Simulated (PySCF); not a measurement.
C6H7OSi (doublet)

The calculation's input:

```
{"job": {"kind": "epr", "basis": "pcH-1"}, "charge": 0, "multiplicity": 2}
C      0.229600     3.386497     0.600288
C     -0.000334     2.240491     0.326746
C     -0.305227     0.886433     0.004343
C      0.654283     0.040379    -0.253727
C      1.641270    -0.839014    -0.516735
C      2.261186    -1.622241     0.425675
O     -1.641148     0.596030    -0.007039
Si    -2.403456    -0.804198    -0.318179
H      0.443667     4.385531     0.838913
H      1.964546    -0.924458    -1.550529
H      3.039679    -2.308766     0.149450
H      1.982083    -1.568003     1.462568
H     -1.974883    -1.848489     0.614543
H     -3.771852    -0.358560    -0.114414
H     -2.123827    -1.253641    -1.683814
```

Launched as:

```sh
OMP_NUM_THREADS=1 python probes_run.py task.json out
```

Geometry: GFN2-xTB.

Computed with PySCF, UKS B3LYP, pcH-1 on C H O Si, non-relativistic, mean-field spin-orbit, GIAO.

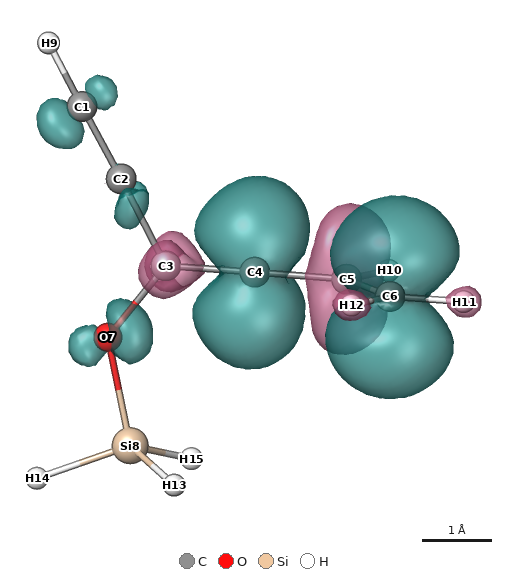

Figure 1. Isosurfaces of the spin density at +0.02 (teal) and −0.02 e/Å³ (pink), seen at a tilt.

Where is the unpaired spin?

Answer. The unpaired spin (1 electron) lies mostly on C6 (about 0.5) and C4 (about 0.4), in electrons by Hirshfeld's partition.

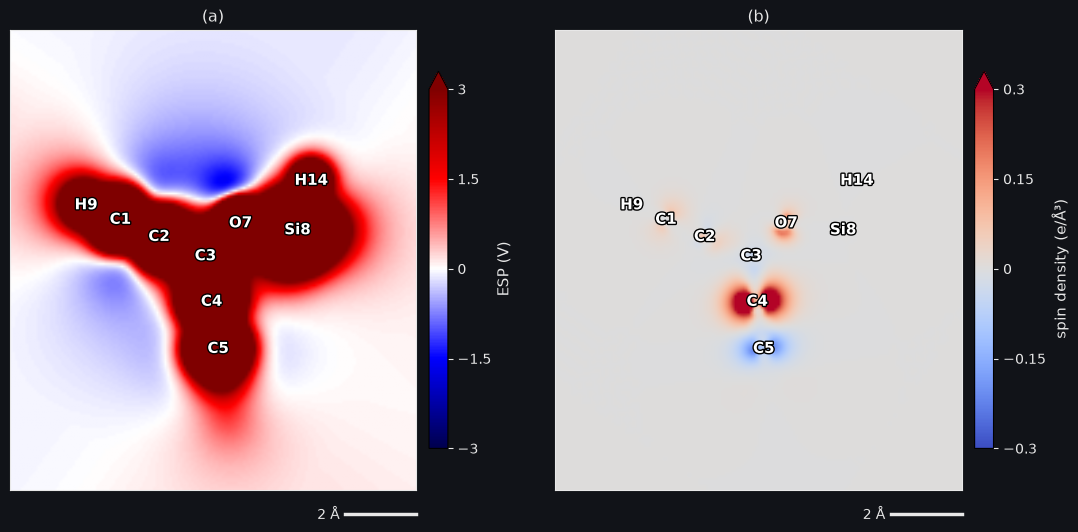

Figure 2. (a) electrostatic potential; (b) spin density on the plane of atoms C4, C3 and O7.

What does the map show?

Answer. The section cuts through C, O, Si and H sites.

In this plane, outside the dense part of the molecule, the potential is most negative (−1.5 V) near O7.

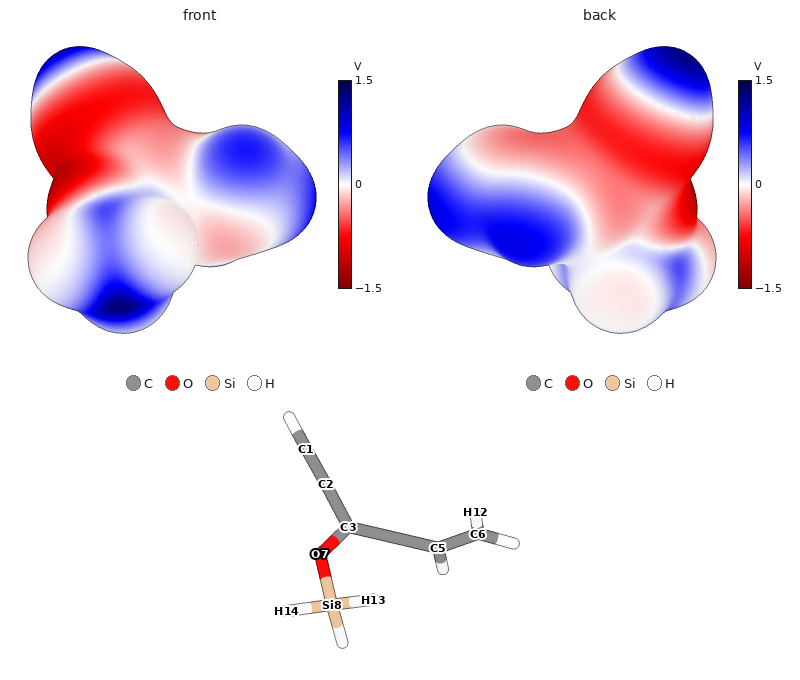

Figure 3. The molecular electrostatic potential painted on the density surface at 0.001 e/bohr³, seen from the front and from behind; red is negative and blue positive. The bare structure is drawn below in the same view.

Where is the surface potential most negative and most positive?

Answer. The most negative region (about −1.1 V, or −25 kcal/mol for a unit charge) lies over O7, the most positive (about +1.3 V, or +30 kcal/mol for a unit charge) over Si8 and H9. O7 is a likely acceptor of a hydrogen bond.

Time and hardware: the PySCF run behind this (15 atoms in its input) took 93 s (wall time) on one thread of Arm Neoverse V2, with a peak memory of 0.96 GiB. The host was shared with other jobs, which can slow a run.
